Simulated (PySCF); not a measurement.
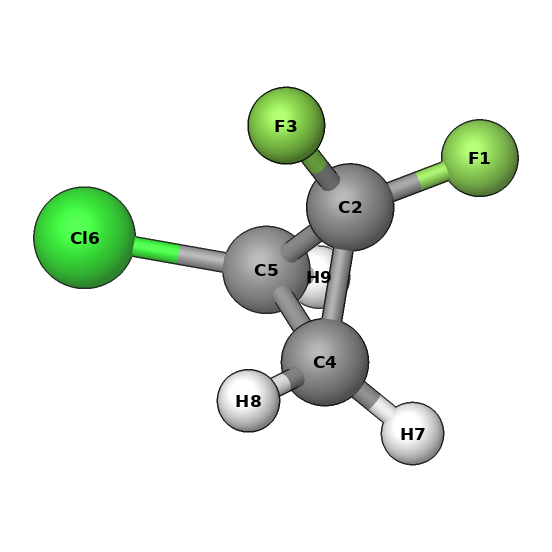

Computed geometry: PBE0-D3(BJ)/def2-SVP optimisation. No frequency run is at hand to confirm it as a minimum. Level of theory: B3LYP/cc-pVTZ indirect spin-spin coupling, non-relativistic, gas phase (PySCF 2.14.0). Isotopes: 13C, 19F, 1H.

Give the spin–spin coupling constants of these pairs, with the number of bonds between them: F1/C2, C4/H7, F1/C4, F1/C5, F3/C5, C5/H7.

```csv
pair,bonds apart,J (Hz)
"F1, C2",1,−339.4
"C4, H7",1,154.8
"F1, C4",2,3.7
"F1, C5",2,6.4
"F3, C5",2,3.5
"C5, H7",2,−2.0
```

Density functionals are unreliable for couplings to fluorine, so those rows may be far off.

The B3LYP/cc-pVTZ indirect spin-spin coupling run behind this (9 atoms in its input) took 40 s on one thread (processor not recorded).
